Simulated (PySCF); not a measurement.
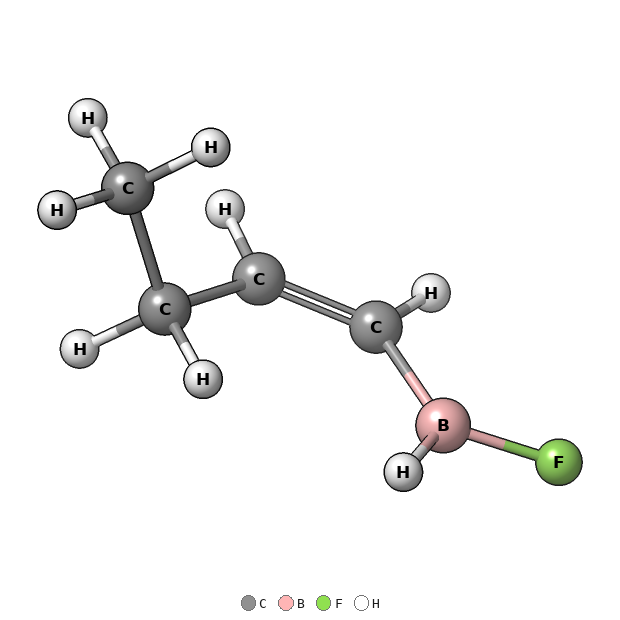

The geometry was computed by an optimisation with GFN2-xTB. No frequency run is at hand to confirm it as a minimum. Properties computed with PBE0/def2-SVPD, gas phase (PySCF 2.14.0). Excitations: vertical, linear response.

Predict the main results.

The species is C₄H₈BF (`CC/C=C\BF`).
- dipole moment: 2.46 D
- HOMO energy (Kohn–Sham orbital): −7.97 eV
- LUMO energy (Kohn–Sham orbital): −1.54 eV
- HOMO–LUMO gap: 6.43 eV
- mean static polarisability: 65.0 bohr³
- lowest vertical singlet excitation: 5.40 eV
- its oscillator strength: 0.002
- brightest of the 8 lowest singlets: 5.89 eV
- its oscillator strength: 0.35

The geometry is semi-empirical. Around B such bond lengths and angles can be off by a tenth of an ångström or more and by several degrees, and values that hang on the shape move with them.

The TDDFT PBE0/def2-SVPD run behind this (14 atoms in its input) took 50 s of wall time on one thread of Arm Neoverse N1, with a peak memory of 0.67 GiB. The host was shared with other jobs.
